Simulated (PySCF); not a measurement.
## NMR shielding calculation, with input and output: C4H9BSi

C4H9BSi, computed with GIAO OPBE/pcSseg-1 NMR shielding, non-relativistic, gas phase (PySCF 2.14.0).

The geometry comes from this level: GFN2-xTB. It belongs to a series of runs on one base structure; here: OPBE/pcSseg-1; conv 1e-08. Figures and captions count atoms from 1; the log counts them from 0 in places.

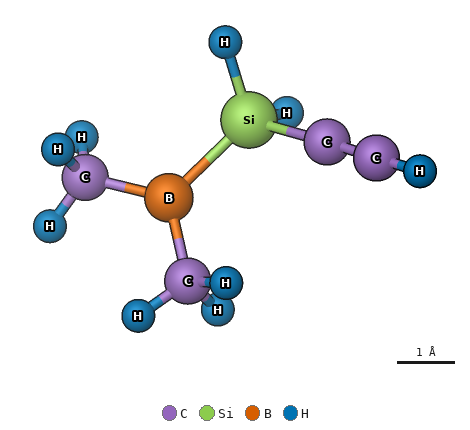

**Figure 1.** The structure (ball-and-stick view, seen at a tilt). Bond lengths as drawn: B–C 1.57 to 1.58 Å, B–Si 1.97 Å, C–C 1.20 Å, C–H 1.05 to 1.09 Å, C–Si 1.86 Å and H–Si 1.48 Å.

Results in brief:

```json
{"quantity": "outcome", "value": "converged"}
{"quantity": "total energy", "value": "−471.952330 hartree"}
{"quantity": "HOMO", "value": "−6.39 eV"}
{"quantity": "LUMO", "value": "−2.48 eV"}
{"quantity": "dipole moment", "value": "1.48 D"}
{"quantity": "isotropic shielding, C", "value": "91.3 to 163.3 ppm"}
{"quantity": "isotropic shielding, Si", "value": "456.7 ppm"}
{"quantity": "isotropic shielding, B", "value": "−0.3 ppm"}
{"quantity": "isotropic shielding, H", "value": "27.1 to 30.6 ppm"}
{"quantity": "hardware", "value": "1 CPU thread, shared host"}
{"quantity": "wall time", "value": "30 s"}
{"quantity": "peak memory", "value": "0.65 GiB"}
```

Remarks:

Settings chosen away from the usual ones: OPBE/pcSseg-1; conv 1e-08.

Input file:
```
{"job": {"kind": "nmr", "xc": "OPBE", "basis": "pcSseg-1", "pop": true, "scf": {"conv": 1e-08}}, "charge": 0, "multiplicity": 1}
C      3.278516    -0.956662     0.132927
C      2.403261    -0.146140    -0.017887
Si     1.009818     1.061685    -0.250811
B     -0.735818     0.150925    -0.308757
C     -0.835830    -1.353361    -0.762212
C     -2.050153     0.921142     0.092635
H      4.054312    -1.655434     0.268901
H      1.190112     2.039335     0.843425
H      1.351898     1.788798    -1.493264
H     -1.784450    -1.836419    -0.531502
H     -0.718233    -1.393125    -1.847939
H     -0.031195    -1.970926    -0.363239
H     -2.113949     0.924120     1.183657
H     -2.970312     0.464502    -0.269869
H     -2.052390     1.969548    -0.203631
```

The first line tells a small driver script what to run in PySCF; the rest is the geometry in Å.

Launched with:
```bash
OMP_NUM_THREADS=1 python <driver script> task.json out
```

Log:
```
final grid: 116320 points
cycle   1  E = -471.8364185846  dE =  2.464e-01  |g| = 6.421e-01  |ddm| = 3.514e+00
cycle   2  E = -471.7244929055  dE =  1.119e-01  |g| = 8.897e-01  |ddm| = 1.617e+00
cycle   3  E = -471.9407120358  dE = -2.162e-01  |g| = 2.083e-01  |ddm| = 1.080e+00
cycle   4  E = -471.9508714101  dE = -1.016e-02  |g| = 7.134e-02  |ddm| = 1.831e-01
cycle   5  E = -471.9522660494  dE = -1.395e-03  |g| = 1.381e-02  |ddm| = 8.071e-02
cycle   6  E = -471.9523257694  dE = -5.972e-05  |g| = 3.748e-03  |ddm| = 2.363e-02
cycle   7  E = -471.9523300032  dE = -4.234e-06  |g| = 1.141e-03  |ddm| = 6.345e-03
cycle   8  E = -471.9523304054  dE = -4.022e-07  |g| = 1.634e-04  |ddm| = 1.591e-03
cycle   9  E = -471.9523304122  dE = -6.867e-09  |g| = 6.180e-05  |ddm| = 2.969e-04
converged SCF energy = -471.9523304122

GIAO shielding tensors (ppm)
atom      isotropic    diamagn.    paramagn.     s11        s22        s33       span
  0 C       91.269     257.092    -165.822      9.125     11.402    253.281    244.156
  1 C      105.996     260.954    -154.958     11.335     20.411    286.243    274.908
  2 Si     456.728     882.407    -425.679    407.185    467.403    495.597     88.411
  3 B       -0.345     195.098    -195.443    -68.269    -63.698    130.932    199.201
  4 C      162.612     253.525     -90.913    135.391    173.059    179.386     43.996
  5 C      163.293     252.456     -89.163    136.517    171.456    181.905     45.388
  6 H       29.804      33.749      -3.945     24.505     24.901     40.005     15.500
  7 H       27.253      27.728      -0.475     23.312     26.640     31.807      8.494
  8 H       27.130      27.255      -0.126     23.673     26.190     31.526      7.853
  9 H       29.916      31.468      -1.552     26.791     29.063     33.894      7.103
 10 H       30.416      30.456      -0.040     26.294     29.582     35.371      9.077
 11 H       29.223      32.312      -3.089     24.720     29.394     33.556      8.836
 12 H       30.578      30.343       0.235     26.907     29.197     35.629      8.721
 13 H       29.902      30.372      -0.470     26.584     29.179     33.944      7.359
 14 H       29.858      30.039      -0.181     26.165     29.455     33.953      7.789
```

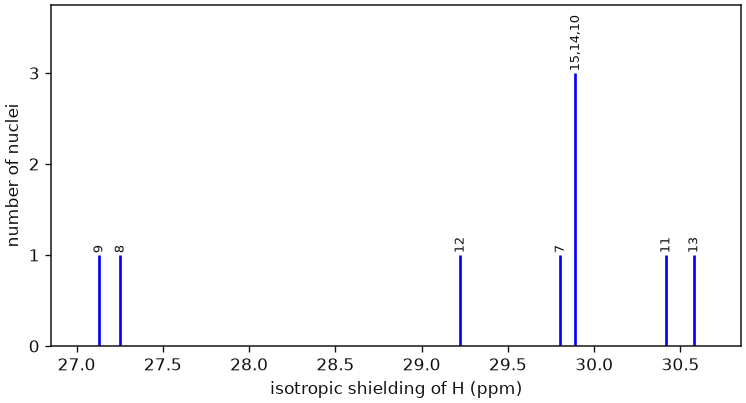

**Figure 2.** Isotropic shieldings of the hydrogen nuclei in this fixed geometry, labelled by atom number; shielding grows to the right, so chemical shift grows to the left. The least shielded is H9 (27.1 ppm), the most shielded H13 (30.6 ppm).

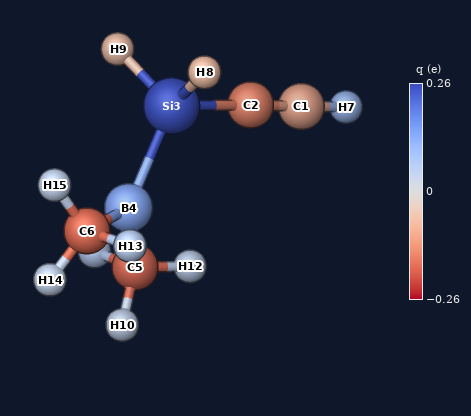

**Figure 3.** Hirshfeld charges, as the colour of each atom (ball-and-stick view, seen at a tilt; atoms are numbered from 1 in the order of the input). By element: C −0.18 to −0.10, Si +0.25, B +0.13 and H −0.07 to +0.09 e.

Hardware: one thread of Intel Xeon at 2.7 GHz. The machine was shared with other jobs.
